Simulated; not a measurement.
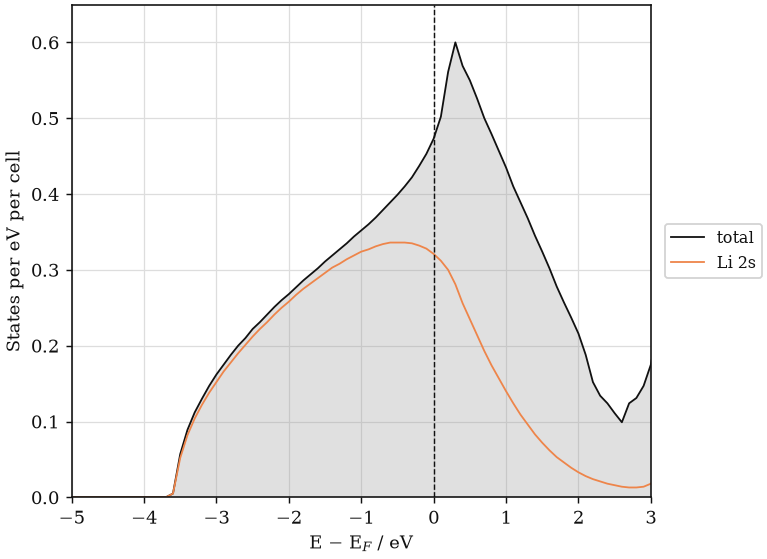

Density of states. Energies are counted from the Fermi level. The partial curves are projected on Löwdin-orthogonalised atomic shells; they sum to less than the total at higher energies, where shells without a projector contribute.

System: Li, space group Im-3m, 1 atom in the cell, bcc type.

Level of theory: DFT PBE, spin-orbit coupling, plane waves, PAW, 18×18×18 k mesh, 600 eV cutoff, Gaussian smearing of 0.05 eV.

**Metal or insulator, and how many states lie at the Fermi level?**

It is a metal. The density of states at the Fermi level is about 0.49 per eV and cell (mean within 0.25 eV).

A run of the PBE single point with spin-orbit coupling behind this took 3.8 s of wall time on 8 threads (processor not recorded). The program was a development build.
